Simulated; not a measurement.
# 1T-PtSe₂ bilayer: electron bands

1T-PtSe₂ bilayer, with a = 3.735 Å in the plane. These bands were computed with PBE (a plane-wave cutoff of 420 eV and 12 × 12 × 1 k-points). Zero is the top of the valence band.

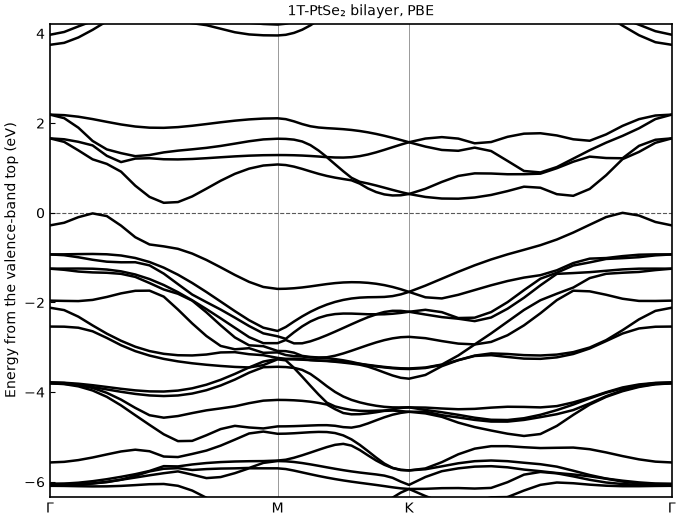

On the lines shown, the highest filled state is between Γ and K (about 19 % of the way from Γ), the lowest empty one between Γ and M (about 50 % of the way from Γ). The gap between them is 0.22 eV and indirect; the smallest vertical gap is 0.80 eV, between Γ and K (about 31 % of the way from Γ). Another maximum, between Γ and M (about 19 % of the way from Γ), lies only 13 meV lower. Spin–orbit coupling is left out.

Run time: 28 s on 4 threads of Intel Xeon at 2.70GHz, shared host (SCF, bands and DOS, PBE-D3(BJ), PtSe2, 6 atoms, k-mesh 12×12×1, cutoff 420 eV).
